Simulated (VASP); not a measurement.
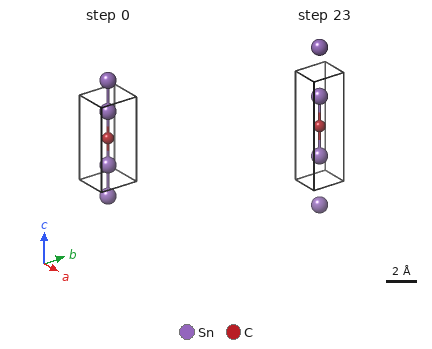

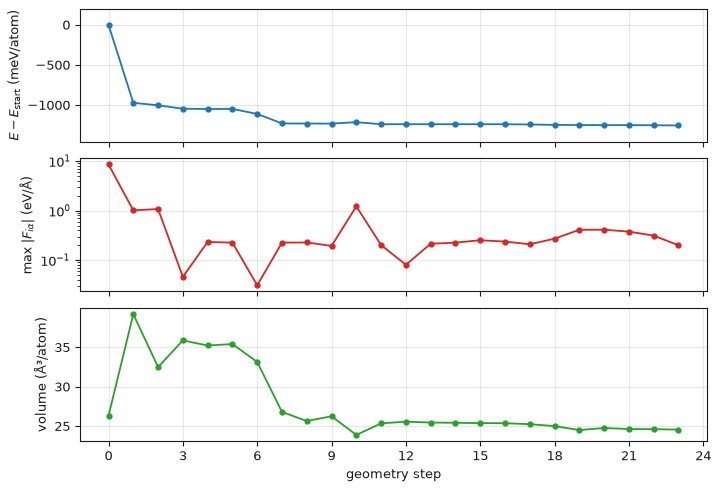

First and last geometry of a relaxation of solid Sn2C (a generated structure, set up in Cmmm), with the history of the run. The picture is a ball-and-stick view of the cell of the calculation, seen slightly off an axis.

The run lets cell and atoms move.

These are results of VASP, Kohn-Sham DFT of a periodic cell, PBE, VASP PAW PBE potentials, recommended, not measurements.

Input file:
```
SYSTEM = Sn2C
  ALGO = Fast
  EDIFF = 1E-4
  EDIFFG = -0.08
  ENCUT = 520
  GGA = PE
  IBRION = 2
  ISIF = 3
  ISMEAR = 0
  LASPH = .TRUE.
  LCHARG = .FALSE.
  LREAL = .FALSE.
  LWAVE = .FALSE.
  NELM = 60
  NSW = 24
  PREC = Normal
  SIGMA = 0.15
```

Launched with:
```bash
cat potpaw_PBE.64/Sn_d/POTCAR potpaw_PBE.64/C/POTCAR > POTCAR
mpirun -np 1 vasp_std > vasp.out
```

Q: Did the run converge, and what did it change?

A: The relaxation stopped without meeting its thresholds, so the last structure isn't shown to be converged. The energy falls by 1255 meV per atom in 23 geometry steps. Largest force component: 8.6 eV/Å at the start, 0.2 eV/Å at the end. Pressure: 20.46 GPa at the start and −0.15 GPa at the end. The largest moves relative to the cell, 0.32 Å, are those of Sn atoms. C stays in place. The volume changes by −6.7 %, with a = b 3.948 → 3.382 Å (−14.3 %), c 5.903 → 7.577 Å (+28.4 %), γ 120.9° → 121.8°. Some distances before and after: Sn–Sn 2.168 → 3.417 Å, C–Sn 1.867 → 2.080 Å. Near contacts open: Sn–Sn (2.17 → 3.42 Å). The space group stays Cmmm (No. 65).

```tsv
step	E − E(0), meV/atom	largest force component, eV/Å	pressure, GPa	volume, Å³/atom
0	0.00	8.5669	20.46	26.312
1	-972.07	1.0171	-5.29	39.199
2	-1003.11	1.0788	0.86	32.487
3	-1045.62	0.0462	-2.70	35.868
4	-1049.08	0.2342	-2.12	35.227
5	-1048.50	0.2264	-2.41	35.407
6	-1110.53	0.0313	-3.30	33.140
7	-1229.38	0.2266	-2.35	26.797
8	-1230.42	0.2282	-1.37	25.647
9	-1231.49	0.1946	-1.65	26.249
10	-1213.12	1.2246	4.59	23.881
11	-1239.09	0.2022	0.78	25.348
12	-1238.61	0.0809	-0.64	25.565
13	-1238.94	0.2153	-0.28	25.452
14	-1239.01	0.2266	-0.30	25.421
15	-1239.05	0.2531	-0.28	25.384
16	-1239.04	0.2380	-0.13	25.366
17	-1242.12	0.2101	-0.08	25.247
18	-1247.34	0.2724	-0.01	25.004
19	-1249.49	0.4116	1.07	24.495
20	-1250.21	0.4131	0.50	24.760
21	-1250.52	0.3782	0.43	24.629
22	-1251.82	0.3140	0.42	24.611
23	-1254.61	0.2002	-0.15	24.559
```

Time and hardware: the PBE cell relaxation behind this (3 atoms in its input) lasted 5.1 min of wall time on one MPI rank of Intel Xeon Platinum 8375C (Ice Lake). The host was shared with other jobs, which can slow a run.
